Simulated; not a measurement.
**Ca3Pt2: one candidate of a structure search**

Where does this trial cell of Ca3Pt2 go when cell and atoms are let free?

Program: an electronic-structure code. Level of theory: DFT PBE, scalar-relativistic, plane waves, PAW. These are calculated values, not measurements.

### Step 1. The structure to begin with

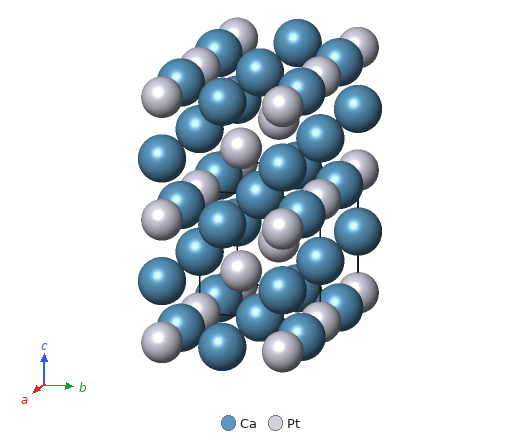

Start, viewed slightly off an axis; calcium blue, platinum light grey. 2×1×2 cells are drawn. Atoms on the faces are drawn again on the opposite ones.

Coordinates:

```cif
data_structure
_symmetry_space_group_name_H-M 'P 1'
_symmetry_Int_Tables_number 1
_cell_length_a 4.6018
_cell_length_b 4.6018
_cell_length_c 4.6018
_cell_angle_alpha 90.000
_cell_angle_beta 90.000
_cell_angle_gamma 90.000
_cell_volume 97.45
loop_
_atom_site_label
_atom_site_type_symbol
_atom_site_fract_x
_atom_site_fract_y
_atom_site_fract_z
_atom_site_occupancy
Ca1 Ca 0.50000 0.00000 0.00000 1
Ca2 Ca 0.00000 0.50000 0.00000 1
Ca3 Ca 0.00000 0.00000 0.50000 1
Pt1 Pt 0.00000 0.00000 0.00000 1
Pt2 Pt 0.50000 0.50000 0.50000 1
```

A structure generator made this guess: random cell by space group and Wyckoff sites (Pm-3m, No. 221). Lengths come from tabulated atomic sizes and are only a guess.

### Step 2. A first look at the guess

input.yaml reads:

```yaml
crystal:
  lattice:
    - [4.60175761, 0.0, 0.0]
    - [0.0, 4.60175761, 0.0]
    - [0.0, 0.0, 4.60175761]
  atoms:
    - { symbol: Ca, position: [0.5, 0.0, 0.0] }
    - { symbol: Ca, position: [0.0, 0.5, 0.0] }
    - { symbol: Ca, position: [0.0, 0.0, 0.5] }
    - { symbol: Pt, position: [0.0, 0.0, 0.0] }
    - { symbol: Pt, position: [0.5, 0.5, 0.5] }
basis:
  ecutwfc: 420
kpoints:
  mp_grid: { grid: [4, 4, 4] }
hamiltonian:
  xc: pbe
scf:
  occupations: { method: gaussian, width: 0.1 }
  lower_state_search: "off"
output:
  forces: true
  stress: true
  eigenvalues: true
```

On the command line:

```sh
dft run input.yaml --threads 1 --pin off --max-ram 2048MiB --backend cpu --events-out ev --progress --plain --runs-dir out
```

The log of the run, cut to the lines that bear on the results:

```text
[...]
SCF converged after 7 iterations
Free energy (F): -30492.675393 eV
[...]
E sigma→0 (E₀):  -30492.669178 eV
Entropy (-TS):   -0.012430 eV (-2.486 meV/atom)
Fermi energy:    14.420083 eV
[...]
--- Forces (eV/Å), atoms counted from 1 ---
  atom   1  Ca     0.00000000    -0.00000000     0.00000000
  atom   2  Ca     0.00000000    -0.00000000     0.00000000
  atom   3  Ca     0.00000000    -0.00000000    -0.00000000
  atom   4  Pt    -0.00000000     0.00000000     0.00000000
  atom   5  Pt     0.00000000    -0.00000000     0.00000000
[...]
--- Stress (GPa, compression-positive) ---
       46.588242      -0.000000       0.000000
       -0.000000      46.588242       0.000000
        0.000000      -0.000000      46.588242
  P = ⅓ Tr σ = 46.5882 GPa (465.882 kbar)
--- Band table (eV; the first three rows and the last of 10) ---
[...]
```

It took 3.3 s on 1 thread of AMD EPYC 7R43 (Zen 3), shared host; peak memory 0.39 GiB.

Read-out: pressure 46.6 GPa, largest force 0.00 eV/Å, gap on this mesh none (metal). A cheap, loose relaxation comes first.

### Step 3. Rough relaxation on the coarse mesh

Changes to input.yaml since step 2:

```diff
@@ -24 +24,6 @@
   eigenvalues: true
+relax:
+  adjacent_minimum: "off"
+  f_tol: 0.04
+  max_steps: 70
+  cell: { stress_tol: 0.4 }
```

On the command line:

```sh
dft run input.yaml --threads 1 --pin off --max-ram 2048MiB --backend cpu --events-out ev --progress --plain --runs-dir out
```

The log of the run:

```text
Warning: RAYON_NUM_THREADS=1 ignored (pool sized by the plan → 1); use --threads N
Engine: dft, x86_64-unknown-linux-gnu
Pseudopotentials: kind: paw
Pseudopotential: Ca, paw, valence charge 10, recommended cutoff 420 eV (normal), Ca.paw
Pseudopotential: Pt, paw, valence charge 18, recommended cutoff 420 eV (normal), Pt.paw
Functional definition: PBE
  parameter kappa = 0.804
  parameter beta = 0.06672455060314922
  exchange = pbe_x(kappa = kappa, mu = beta*pi^2/3)
  correlation = pbe_c(beta = beta)
Crystal: 5 atoms, lattice volume = 97.448 Å³
Basis set: ecut = 420 eV, 1935 PW (Γ), exchange–correlation on 64×64×64 points (8 copies of the dense FFT grid, shifted against one another)
Bands: 40, of which v1, the nominal top of the filled ones, is band 33 counted from 1 (32 counted from 0)
Symmetry: 48 space group operations
Space group: Pm-3m (ITA 221), of the structure as read, at distance tolerance 4.6e-5 Å
k-points: 10 of 64
Non-local potential: Ca, projectors of the file, l = 0: 3, l = 1: 2, l = 2: 2
Non-local potential: Pt, projectors of the file, l = 0: 3, l = 1: 2, l = 2: 2, l = 3: 1
PAW form: soft (Blöchl's): semilocal exchange-correlation on the pseudo side does not see the compensation charge
PAW one-centre angular grid: Ca, 110 points (default); XC on 64 Gauss nodes
PAW one-centre angular grid: Pt, 590 points (default); XC on 64 Gauss nodes
Initial density: superposition of atomic densities (neutral atoms: chi_scale 0, normalization atom), corrected by the library's trained network
Initial wavefunctions: pseudopotential atomic-orbital guess
Functional: x = pbe(κ = 0.804, μ = 0.2195149727645171), c = pbe(β = 0.06672455060314922)
SCF iter   1: F=—  HF=-30492.693489 eV  |F-HF|=—  |Δ(HF+E_count)|=         —  Δρ=7.60e-3  dr2=1.21e-1  ethr=1.77e-3  ⟨swp⟩=8.7  Hψ=1822  notcnv=0
preconditioner: auto → Resta (q_TF=auto, 2.557 Å⁻¹)  ε∞=4.6  [insulator: Δε(μ)=0.425 eV  Ē_g=13.172 eV  σ=0.100 eV  W_gap=0.50  n_scr=26 (ndim 8)  ℏωp=25.0 eV  f_vac=0.000  D(μ)=2.61/eV (n_scr^D=18)  ε∞_Penn≈4.6]
SCF iter   2: F=—  HF=-30492.676131 eV  |F-HF|=—  |Δ(HF+E_count)|=   1.74e-2  Δρ=2.89e-3  dr2=5.84e-3  ethr=1.83e-4  ⟨swp⟩=2.0  Hψ=646  notcnv=0  defer=16
preconditioner: auto → Kerker (q_TF=auto, 2.557 Å⁻¹)  [metal: Δε(μ)=0.054 eV  Ē_g=13.118 eV  σ=0.100 eV  W_gap=0.28  n_scr=26 (ndim 8)  ℏωp=25.0 eV  f_vac=0.000  D(μ)=2.53/eV (n_scr^D=18)]
SCF iter   3: F=—  HF=-30492.676102 eV  |F-HF|=—  |Δ(HF+E_count)|=   2.96e-5  Δρ=1.56e-3  dr2=2.36e-3  ethr=8.85e-6  ⟨swp⟩=2.1  Hψ=690  notcnv=0  defer=16
SCF iter   4: F=—  HF=-30492.675724 eV  |F-HF|=—  |Δ(HF+E_count)|=   3.78e-4  Δρ=8.05e-4  dr2=8.35e-4  ethr=3.58e-6  ⟨swp⟩=2.8  Hψ=685  notcnv=0  defer=16
SCF iter   5: F=—  HF=-30492.675522 eV  |F-HF|=—  |Δ(HF+E_count)|=   2.02e-4  Δρ=1.96e-4  dr2=6.19e-5  ethr=1.27e-6  ⟨swp⟩=2.1  Hψ=532  notcnv=0  defer=16
SCF iter   6: F=—  HF=-30492.675393 eV  |F-HF|=—  |Δ(HF+E_count)|=   1.28e-4  Δρ=3.52e-5  dr2=1.14e-6  ethr=9.38e-8  ⟨swp⟩=2.0  Hψ=570  notcnv=0  defer=16
SCF iter   7: F=-30492.675393 eV  HF=-30492.675393 eV  |F-HF|=2.52e-9  |Δ(HF+E_count)|=   2.28e-7  Δρ=6.27e-6  dr2=4.82e-8  ethr=1.52e-10  ⟨swp⟩=7.6  Hψ=1940  notcnv=0
SCF 1 converged in 7 iterations: F = -30492.675393 eV  dr2 = 4.82e-8
relax step   1: F+E_penalty+E_count = -30492.67539341 eV  Δ(F+E_penalty+E_count) = +0.000e0 eV  max|allowed force component| = 1.941e-29 eV/Å  Δτ_max = 0.0000 Å  P = +46.588 GPa  Ω = 97.448 Å³  (7 SCF iters, dr2 threshold 1.00e-7 eV, accepted)
Crystal: 5 atoms, lattice volume = 112.405 Å³
Basis set: ecut = 420 eV, 2205 PW (Γ), exchange–correlation on 64×64×64 points (8 copies of the dense FFT grid, shifted against one another)
Initial density: handed on by an earlier stage of this run
Initial wavefunctions: those handed on with the density
iter 1 solved again at ethr=2.42e-3 eV; its pass at ethr=3.10e-3 eV (dr2=1.60e0 eV) is discarded
SCF iter   1: F=—  HF=-30496.147175 eV  |F-HF|=—  |Δ(HF+E_count)|=         —  Δρ=2.40e-2  dr2=1.60e0  ethr=2.42e-3  ⟨swp⟩=1.0  Hψ=2116  notcnv=0
preconditioner: auto → Resta (q_TF=auto, 2.497 Å⁻¹)  ε∞=4.2  [insulator: Δε(μ)=0.137 eV  Ē_g=12.898 eV  σ=0.100 eV  W_gap=0.53  n_scr=26 (ndim 8)  ℏωp=23.2 eV  f_vac=0.000  D(μ)=2.21/eV (n_scr^D=18)  ε∞_Penn≈4.2]
SCF iter   2: F=—  HF=-30495.874875 eV  |F-HF|=—  |Δ(HF+E_count)|=   2.72e-1  Δρ=1.35e-2  dr2=2.29e-1  ethr=2.42e-3  ⟨swp⟩=2.5  Hψ=555  notcnv=0
SCF iter   3: F=—  HF=-30495.841776 eV  |F-HF|=—  |Δ(HF+E_count)|=   3.31e-2  Δρ=4.18e-3  dr2=2.75e-2  ethr=3.46e-4  ⟨swp⟩=2.0  Hψ=585  notcnv=0  defer=4
SCF iter   4: F=—  HF=-30495.834739 eV  |F-HF|=—  |Δ(HF+E_count)|=   7.04e-3  Δρ=1.49e-3  dr2=4.34e-3  ethr=4.16e-5  ⟨swp⟩=2.0  Hψ=492  notcnv=0  defer=4
SCF iter   5: F=—  HF=-30495.834144 eV  |F-HF|=—  |Δ(HF+E_count)|=   5.95e-4  Δρ=2.90e-4  dr2=1.28e-4  ethr=6.57e-6  ⟨swp⟩=2.0  Hψ=444  notcnv=0  defer=4
SCF iter   6: F=—  HF=-30495.833839 eV  |F-HF|=—  |Δ(HF+E_count)|=   3.05e-4  Δρ=7.00e-5  dr2=1.18e-5  ethr=1.94e-7  ⟨swp⟩=2.0  Hψ=458  notcnv=0  defer=5
SCF iter   7: F=-30495.833838 eV  HF=-30495.833838 eV  |F-HF|=2.66e-7  |Δ(HF+E_count)|=   9.52e-7  Δρ=1.40e-5  dr2=4.11e-7  ethr=7.58e-10  ⟨swp⟩=7.5  Hψ=1785  notcnv=0
SCF 2 converged in 7 iterations: F = -30495.833838 eV  dr2 = 4.11e-7
relax step   2: F+E_penalty+E_count = -30495.83383769 eV  Δ(F+E_penalty+E_count) = -3.158e0 eV  max|allowed force component| = 8.420e-29 eV/Å  Δτ_max = 0.0000 Å  P = +23.515 GPa  Ω = 112.405 Å³  energy of the carried Pulay correction = -2.921e-3 eV  (7 SCF iters, dr2 threshold 5.00e-7 eV, accepted)
Crystal: 5 atoms, lattice volume = 128.820 Å³
Basis set: ecut = 420 eV, 2517 PW (Γ), exchange–correlation on 64×64×64 points (8 copies of the dense FFT grid, shifted against one another)
iter 1 solved again at ethr=2.34e-3 eV; its pass at ethr=3.10e-3 eV (dr2=1.55e0 eV) is discarded
SCF iter   1: F=—  HF=-30497.753324 eV  |F-HF|=—  |Δ(HF+E_count)|=         —  Δρ=2.18e-2  dr2=1.56e0  ethr=2.34e-3  ⟨swp⟩=1.0  Hψ=2156  notcnv=0
preconditioner: auto → Kerker (q_TF=auto, 2.441 Å⁻¹)  [metal: Δε(μ)=0.102 eV  Ē_g=5.147 eV  σ=0.100 eV  W_gap=0.47  n_scr=26 (ndim 8)  ℏωp=16.7 eV  f_vac=0.000  D(μ)=2.63/eV (n_scr^D=18)]
SCF iter   2: F=—  HF=-30497.491550 eV  |F-HF|=—  |Δ(HF+E_count)|=   2.62e-1  Δρ=7.15e-3  dr2=9.45e-2  ethr=2.34e-3  ⟨swp⟩=2.0  Hψ=544  notcnv=0
preconditioner: auto → Resta (q_TF=auto, 2.441 Å⁻¹)  ε∞=12.7  [insulator: Δε(μ)=0.137 eV  Ē_g=4.867 eV  σ=0.100 eV  W_gap=0.54  n_scr=26 (ndim 8)  ℏωp=16.7 eV  f_vac=0.000  D(μ)=2.30/eV (n_scr^D=18)  ε∞_Penn≈12.7]
SCF iter   3: F=—  HF=-30497.472866 eV  |F-HF|=—  |Δ(HF+E_count)|=   1.87e-2  Δρ=3.83e-3  dr2=3.44e-2  ethr=1.43e-4  ⟨swp⟩=1.2  Hψ=482  notcnv=0
SCF iter   4: F=—  HF=-30497.462624 eV  |F-HF|=—  |Δ(HF+E_count)|=   1.02e-2  Δρ=8.68e-4  dr2=1.17e-3  ethr=5.21e-5  ⟨swp⟩=2.0  Hψ=672  notcnv=0
SCF iter   5: F=—  HF=-30497.462461 eV  |F-HF|=—  |Δ(HF+E_count)|=   1.63e-4  Δρ=3.00e-4  dr2=1.84e-4  ethr=1.78e-6  ⟨swp⟩=2.1  Hψ=680  notcnv=0
SCF iter   6: F=—  HF=-30497.462736 eV  |F-HF|=—  |Δ(HF+E_count)|=   2.75e-4  Δρ=7.13e-5  dr2=8.51e-6  ethr=2.78e-7  ⟨swp⟩=2.0  Hψ=490  notcnv=0  defer=2
SCF iter   7: F=—  HF=-30497.462738 eV  |F-HF|=—  |Δ(HF+E_count)|=   2.63e-6  Δρ=2.36e-5  dr2=1.54e-6  ethr=1.29e-8  ⟨swp⟩=2.0  Hψ=563  notcnv=0  defer=2
SCF iter   8: F=-30497.462738 eV  HF=-30497.462738 eV  |F-HF|=1.32e-7  |Δ(HF+E_count)|=   4.79e-9  Δρ=8.21e-6  dr2=1.79e-7  ethr=7.58e-10  ⟨swp⟩=9.7  Hψ=1585  notcnv=0
SCF 3 converged in 8 iterations: F = -30497.462738 eV  dr2 = 1.79e-7
relax step   3: F+E_penalty+E_count = -30497.46273813 eV  Δ(F+E_penalty+E_count) = -1.629e0 eV  max|allowed force component| = 1.985e-29 eV/Å  Δτ_max = 0.0000 Å  P = +9.657 GPa  Ω = 128.820 Å³  energy of the carried Pulay correction = -5.686e-3 eV  (8 SCF iters, dr2 threshold 5.00e-7 eV, accepted)
[... 14 lines left out ...]
relax step   4: F+E_penalty+E_count = -30497.99236884 eV  Δ(F+E_penalty+E_count) = -5.296e-1 eV  max|allowed force component| = 6.027e-29 eV/Å  Δτ_max = 0.0000 Å  P = +1.099 GPa  Ω = 145.592 Å³  energy of the carried Pulay correction = -8.133e-3 eV  (8 SCF iters, dr2 threshold 5.00e-7 eV, accepted)
[... 11 lines left out ...]
relax step   5: F+E_penalty+E_count = -30498.00108571 eV  Δ(F+E_penalty+E_count) = -8.717e-3 eV  max|allowed force component| = 7.378e-29 eV/Å  Δτ_max = 0.0000 Å  P = +0.080 GPa  Ω = 148.066 Å³  energy of the carried Pulay correction = -8.466e-3 eV  (6 SCF iters, dr2 threshold 5.00e-7 eV, accepted)
[... 11 lines left out ...]
relax step   6: F+E_penalty+E_count = -30498.11931922 eV  Δ(F+E_penalty+E_count) = -1.182e-1 eV  max|allowed force component| = 1.304e-29 eV/Å  Δτ_max = 0.0000 Å  P = +1.644 GPa  Ω = 148.066 Å³  stress off target by 1.64e0 GPa  SCF on the basis re-selected at this cell (its energy is not comparable with the rows above)  (6 SCF iters)
[... 12 lines left out ...]
relax step   7: F+E_penalty+E_count = -30498.14586078 eV  Δ(F+E_penalty+E_count) = -2.654e-2 eV  max|allowed force component| = 5.086e-29 eV/Å  Δτ_max = 0.0000 Å  P = +0.496 GPa  Ω = 152.167 Å³  energy of the carried Pulay correction = -5.157e-4 eV  (7 SCF iters, dr2 threshold 5.00e-7 eV, accepted)
[... 11 lines left out ...]
relax step   8: F+E_penalty+E_count = -30498.14859999 eV  Δ(F+E_penalty+E_count) = -2.739e-3 eV  max|allowed force component| = 1.662e-29 eV/Å  Δτ_max = 0.0000 Å  P = +0.030 GPa  Ω = 154.011 Å³  energy of the carried Pulay correction = -7.752e-4 eV  (6 SCF iters, dr2 threshold 5.00e-7 eV, accepted)
iter 1 solved again at ethr=2.77e-6 eV; its pass at ethr=3.10e-3 eV (dr2=1.83e-3 eV) is discarded
SCF iter   1: F=—  HF=-30498.149298 eV  |F-HF|=—  |Δ(HF+E_count)|=         —  Δρ=7.02e-5  dr2=1.48e-6  ethr=2.77e-6  ⟨swp⟩=3.0  Hψ=2747  notcnv=0
eigensolver tolerance schedule: the retry pair's looser diagonalisation over-reported the residual by 1237.13 of it (diagonalisation noise at an unbounded share of the residual, at the tolerance the schedule requests for it); recorded, not acted on — ethr = c·dr2/N_el stays at c = 1.0e-1
preconditioner: auto → Kerker (q_TF=auto, 2.369 Å⁻¹)  [metal: Δε(μ)=0.045 eV  Ē_g=4.235 eV  σ=0.100 eV  W_gap=0.24  n_scr=32 (ndim 8)  ℏωp=15.3 eV  f_vac=0.000  D(μ)=3.26/eV (n_scr^D=18)]
SCF iter   2: F=—  HF=-30498.149192 eV  |F-HF|=—  |Δ(HF+E_count)|=   1.07e-4  Δρ=3.53e-5  dr2=3.11e-7  ethr=2.24e-9  ⟨swp⟩=2.2  Hψ=737  notcnv=0
SCF iter   3: F=—  HF=-30498.149199 eV  |F-HF|=—  |Δ(HF+E_count)|=   7.11e-6  Δρ=4.03e-6  dr2=1.96e-8  ethr=4.72e-10  ⟨swp⟩=2.0  Hψ=683  notcnv=0
SCF iter   4: F=—  HF=-30498.149199 eV  |F-HF|=—  |Δ(HF+E_count)|=   5.19e-8  Δρ=1.17e-6  dr2=6.04e-9  ethr=2.97e-11  ⟨swp⟩=2.0  Hψ=465  notcnv=0
iter 5 did not close the SCF: its close was put off for the readings that it lacked (scf_convergence_deferred on its scf_iter line)
SCF iter   5: F=-30498.149199 eV  HF=-30498.149199 eV  |F-HF|=2.15e-10  |Δ(HF+E_count)|=  2.91e-10  Δρ=5.61e-7  dr2=1.05e-9  ethr=9.15e-12  ⟨swp⟩=2.1  Hψ=488  notcnv=0
SCF iter   6: F=-30498.149199 eV  HF=-30498.149199 eV  |F-HF|=1.09e-11  |Δ(HF+E_count)|=  1.82e-11  Δρ=1.11e-7  dr2=3.33e-11  ethr=1.60e-12  ⟨swp⟩=4.0  Hψ=1481  notcnv=0
SCF 9 converged in 6 iterations: F = -30498.149199 eV  dr2 = 3.33e-11
relax step   9: F+E_penalty+E_count = -30498.14919876 eV  Δ(F+E_penalty+E_count) = -5.988e-4 eV  max|allowed force component| = 3.805e-29 eV/Å  Δτ_max = 0.0000 Å  P = +0.021 GPa  Ω = 154.011 Å³  stress off target by 2.11e-2 GPa  SCF on the basis re-selected at this cell (its energy is not comparable with the rows above)  (6 SCF iters)
basis re-selected at this cell: Δ(F+E_penalty+E_count) = -5.988e-4 eV, ΔP = -0.008 GPa vs the last step (what re-selecting the basis moved, of the pressure what is left beyond the Pulay correction that the steps carried, after the strain that the cell walked since its last selection, with what the two solves' SCF thresholds leave and, on support functions, any second-order correction that the steps lacked; it is no measure of the basis error at this ecutwfc). This SCF's stress stands 2.11e-2 GPa from its target on what of the cell is left free (relax.cell.stress_tol is 4.00e-1 GPa) and its largest allowed force component is 3.80e-29 eV/Å (relax.f_tol is 4.00e-2 eV/Å): within both
SCF converged after 6 iterations
Free energy (F): -30498.149199 eV
Harris-Foulkes:  -30498.149199 eV  (|F-HF|=1.09e-11)
Internal energy: -30498.132875 eV  (E = F + TS)
E sigma→0 (E₀):  -30498.141037 eV
Entropy (-TS):   -0.016324 eV (-3.265 meV/atom)
Fermi energy:    7.898342 eV
--- Per-component energies (eV) ---
  E_band       = -1195.073305
  E_kinetic    = 2115.560598
  E_local      = -8035.970639  (includes V_loc(G=0)·N_el)
  E_nonlocal   = 594.155692
  E_hartree    = 3013.155807
  E_xc         = -934.273488
  E_vxc        = -1117.373382  (∫ρ·V_xc dr)
  E_paw        = -21486.242334  (= ΣΔE_a)
  E_vpaw       = -777.757666  (= ΣTr[D̂ρ^β])
  E_aug_tail   = 0.000372  (compensation charges beyond the density's cutoff)
  E_ewald      = -5764.518883
  E_smearing   = -0.016324  (= −TS)
  E_closure    = 0.000000  (closes the sum)
  Σ components = -30498.149199   (vs F -30498.149199, Δ=0.00e0)
--- Forces (eV/Å), atoms counted from 1 ---
  atom   1  Ca     0.00000000    -0.00000000    -0.00000000
  atom   2  Ca     0.00000000    -0.00000000    -0.00000000
  atom   3  Ca    -0.00000000    -0.00000000     0.00000000
  atom   4  Pt     0.00000000     0.00000000     0.00000000
  atom   5  Pt    -0.00000000    -0.00000000    -0.00000000
  max |Σ_I F_I| component: 4.12e-29 eV/Å
--- Stress (GPa, compression-positive) ---
        0.021105      -0.000000       0.000000
       -0.000000       0.021105      -0.000000
        0.000000      -0.000000       0.021105
  P = ⅓ Tr σ = 0.0211 GPa (0.211 kbar)
--- Band table (eV; the first three rows and the last of 10) ---
  k-point 0: bands = ["-90.3317", "-88.7084", "-44.6215", "-44.6215", "-44.6215", "-42.9461", "-42.9461", "-42.9461", "-33.2357", "-33.2139", "-33.2139", "-14.3326", "-14.3326", "-14.3326", "-14.2362", "-14.2362", "-14.2362", "-14.1977", "-14.1977", "-14.1977", "2.7061", "4.0674", "4.0674", "4.2234", "4.2234", "4.2234", "5.5124", "6.3552", "6.3552", "6.6562", "6.6562", "6.6562", "9.2309", "9.2309", "9.2309", "9.9049", "9.9049", "11.2316", "11.2316", "11.2316"]
  k-point 1: bands = ["-90.3318", "-88.7084", "-44.6218", "-44.6215", "-44.6215", "-42.9461", "-42.9461", "-42.9461", "-33.2323", "-33.2147", "-33.2139", "-14.3333", "-14.3224", "-14.3224", "-14.2406", "-14.2406", "-14.2371", "-14.2289", "-14.2046", "-14.2046", "3.0277", "4.0765", "4.2399", "4.3227", "4.3227", "4.3364", "5.4677", "6.4088", "6.4843", "6.6198", "6.6198", "6.6414", "8.2938", "9.2772", "9.2772", "10.1223", "10.2215", "10.6222", "10.6222", "11.2827"]
  k-point 2: bands = ["-90.3317", "-88.7084", "-44.6221", "-44.6215", "-44.6215", "-42.9461", "-42.9461", "-42.9461", "-33.2284", "-33.2160", "-33.2139", "-14.3336", "-14.3091", "-14.3091", "-14.2602", "-14.2490", "-14.2490", "-14.2380", "-14.2107", "-14.2107", "3.3925", "4.0855", "4.2568", "4.4304", "4.4304", "4.9237", "5.0042", "6.4638", "6.5745", "6.5745", "6.6261", "6.7906", "7.9066", "9.3583", "9.4726", "9.4726", "9.9592", "9.9592", "10.5309", "11.1265"]
  k-point 9: bands = ["-90.3318", "-88.7084", "-44.6222", "-44.6222", "-44.6222", "-42.9461", "-42.9461", "-42.9461", "-33.2159", "-33.2159", "-33.2159", "-14.4577", "-14.3088", "-14.3088", "-14.3088", "-14.2699", "-14.2699", "-14.1917", "-14.1917", "-14.1917", "4.6281", "4.6281", "4.6281", "5.0371", "5.0371", "5.3315", "5.9777", "6.1363", "6.1363", "6.1363", "6.7946", "6.7946", "7.9524", "7.9524", "7.9524", "9.0350", "9.0350", "9.0350", "10.7920", "10.7920"]
--- Relaxed structure (7 steps of the walk, 7 accepted, 2 SCFs on fresh bases) ---
  F+E_penalty+E_count = -30498.14919876 eV   max|allowed force component| = 3.805e-29 eV/Å   (the final SCF, on the basis selected at the relaxed cell)
  cell:  # Å, volume = 154.0107 Å³
    - [5.360232149290604, 2.1867329576896746e-33, -5.6493945035358916e-33]
    - [2.7003142761929374e-33, 5.360232149290604, -2.246918268451775e-34]
    - [-1.540743955509789e-33, -2.246918268451775e-34, 5.360232149290604]
  atoms:
    - { symbol: Ca, position: [0.5, 6.539382979330679e-37, 3.269691488437792e-37] }
    - { symbol: Ca, position: [1.5803508860276475e-36, 0.5, -1.0898971633665634e-37] }
    - { symbol: Ca, position: [2.8882274816965546e-36, -2.3977737587010195e-36, 0.5] }
    - { symbol: Pt, position: [5.286001240298293e-36, 1.3078765957575849e-36, -1.065798123412428e-46] }
    - { symbol: Pt, position: [0.5, 0.5, 0.5] }
```

It took 27 s on 1 thread of AMD EPYC 7R43 (Zen 3), shared host; peak memory 0.45 GiB.

The steps of the relaxation:

| step | E - E(step 1) (eV/cell) | largest force component (eV/Å) | pressure (GPa) | volume (Å³) |
| --- | --- | --- | --- | --- |
| 1 | 0.0000 | 0.0000 | 46.59 | 97.45 |
| 2 | -3.1584 | 0.0000 | 23.51 | 112.41 |
| 3 | -4.7873 | 0.0000 | 9.66 | 128.82 |
| 4 | -5.3170 | 0.0000 | 1.10 | 145.59 |
| 5 | -5.3257 | 0.0000 | 0.08 | 148.07 |
| 6 | -5.4439 | 0.0000 | 1.64 | 148.07 |
| 7 | -5.4705 | 0.0000 | 0.50 | 152.17 |
| 8 | -5.4732 | 0.0000 | 0.03 | 154.01 |
| 9 | -5.4738 | 0.0000 | 0.02 | 154.01 |

Step 1 is the start. Steps 6, 9 each repeat the geometry before them on a plane-wave basis chosen anew, so the energy can jump there without any move.

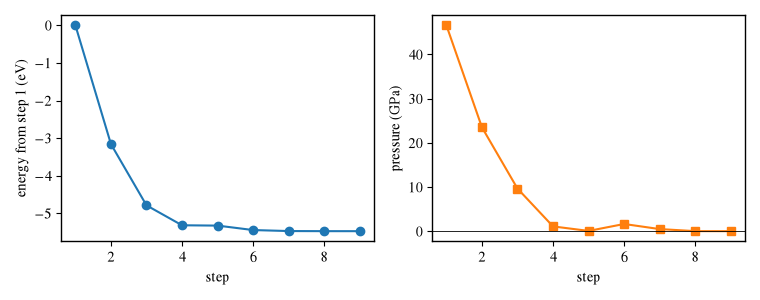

Energy and pressure along the relaxation.

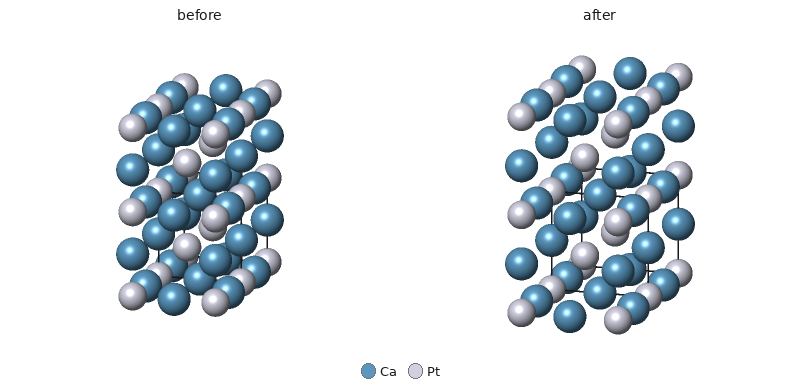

Before and after, at one scale.

|  | before | after | change |
| --- | --- | --- | --- |
| a (Å) | 4.602 | 5.360 | +16.5 % |
| b (Å) | 4.602 | 5.360 | +16.5 % |
| c (Å) | 4.602 | 5.360 | +16.5 % |
| volume (Å³/atom) | 19.49 | 30.80 | +58.0 % |
| shortest distance (Å) | 2.301 | 2.680 | +16.5 % |
| space group (0.01 Å) | Pm-3m | Pm-3m | same |

The run keeps the 48 symmetry operations of the start, so it could not have lowered the symmetry.

[end of part 1 of 2]
